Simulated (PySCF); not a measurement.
C₃H₁₂B₂O₂Si (SMILES BOBO[Si](C)(C)C)

```yaml
atoms:
  - { symbol: B, position_ang: [4.1260, 0.3141, -0.2202] }
  - { symbol: O, position_ang: [2.9482, -0.1483, -0.5129] }
  - { symbol: B, position_ang: [1.7374, -0.5820, -0.7876] }
  - { symbol: O, position_ang: [0.6754, -0.0359, -0.1802] }
  - { symbol: Si, position_ang: [-0.9423, 0.0259, -0.0049] }
  - { symbol: C, position_ang: [-1.7998, -1.4666, -0.8318] }
  - { symbol: C, position_ang: [-1.2691, 0.0131, 1.8725] }
  - { symbol: C, position_ang: [-1.5269, 1.6516, -0.8135] }
  - { symbol: H, position_ang: [4.5752, 1.2109, -0.8458] }
  - { symbol: H, position_ang: [4.7470, -0.1783, 0.6564] }
  - { symbol: H, position_ang: [1.6078, -1.4586, -1.5735] }
  - { symbol: H, position_ang: [-2.8815, -1.3989, -0.7729] }
  - { symbol: H, position_ang: [-1.5321, -1.5373, -1.8824] }
  - { symbol: H, position_ang: [-1.5052, -2.4002, -0.3602] }
  - { symbol: H, position_ang: [-0.7235, 0.8052, 2.3767] }
  - { symbol: H, position_ang: [-2.3243, 0.1564, 2.0823] }
  - { symbol: H, position_ang: [-0.9704, -0.9276, 2.3267] }
  - { symbol: H, position_ang: [-0.9535, 2.5014, -0.4544] }
  - { symbol: H, position_ang: [-2.5719, 1.8447, -0.5921] }
  - { symbol: H, position_ang: [-1.4217, 1.6211, -1.8947] }
```

Geometry: GFN2-xTB.

Theory: PBE0/pcSseg-1, SCF density, gas phase, non-relativistic (PySCF 2.14.0).

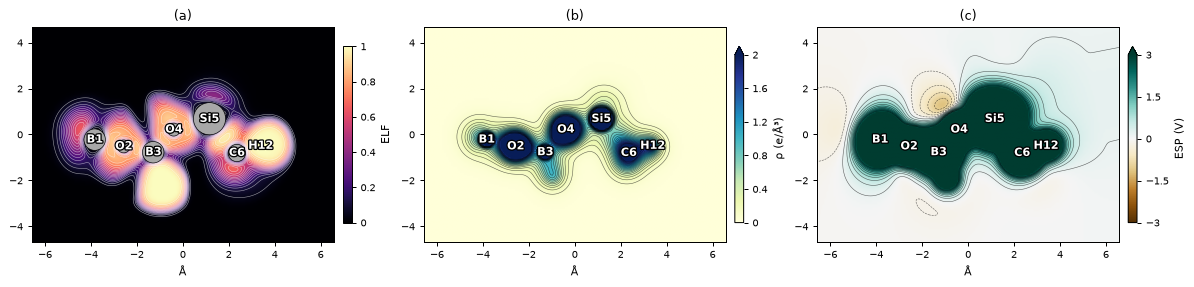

Figure 1. (a) ELF; (b) electron density; (c) molecular electrostatic potential on the plane of atoms O4, Si5 and C6. Grey discs cover the atomic cores in the ELF map.

Interpret the plot.

The plane passes through B, O, Si, C and H nuclei.
B–O (1.30 Å): ρ at the midpoint is about 2.3 e/Å³; the ELF peaks at about 0.90 between the atoms; a polar covalent bond.
Si–O (1.63 Å): ρ at the midpoint is about 1.1 e/Å³; the ELF peaks at about 0.85 between the atoms, as expected for a polar covalent bond.
C–Si (1.91 Å): ρ at the midpoint is about 0.92 e/Å³; the ELF peaks at about 0.95 between the atoms, as expected for a shared electron pair.
C–H (1.09 Å): ρ is about 1.9 e/Å³ halfway; the ELF climbs to about 1 towards the hydrogen, as it does in any bond to H: an ordinary covalent bond to hydrogen.
B–O (1.34 Å): ρ at the midpoint is about 2.2 e/Å³; the ELF peaks at about 0.90 between the atoms; a polar covalent bond.
The ELF also peaks beside O4, away from the bonds: lone-pair regions.
In this plane, outside the dense part of the molecule, the potential is most negative (−1.2 V) near O4.

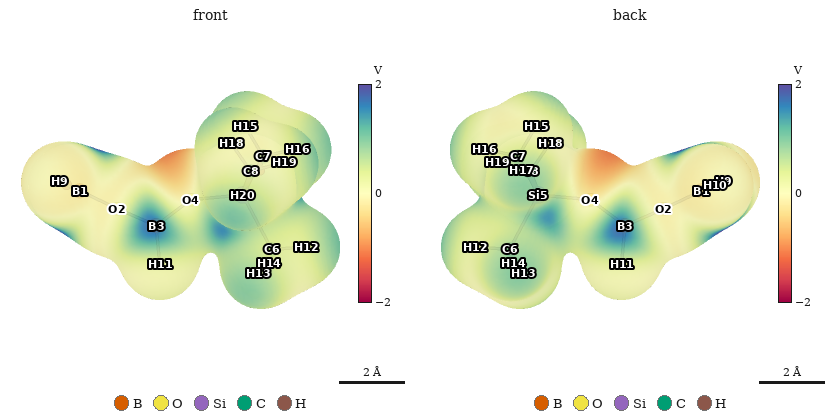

Figure 2. The molecular electrostatic potential painted on the density surface at 0.004 e/bohr³, seen from the front and from behind; red is negative and blue positive.

Which sites attract a positive test charge, and which a negative one?

A positive charge is drawn to the negative regions and a negative charge to the positive ones. The most negative region (about −1.0 V) lies over O4, the most positive (about +1.9 V) over B1. O4 is a likely acceptor of a hydrogen bond.

How polar is the molecule by this calculation?

Its dipole moment is 1.55 D.

Cost: the PBE0/pcSseg-1 NMR shielding run behind this (20 atoms in its input) needed 82 s on one thread of Arm Neoverse N1, with a peak memory of 0.91 GiB. The host was shared with other jobs, which can slow a run.
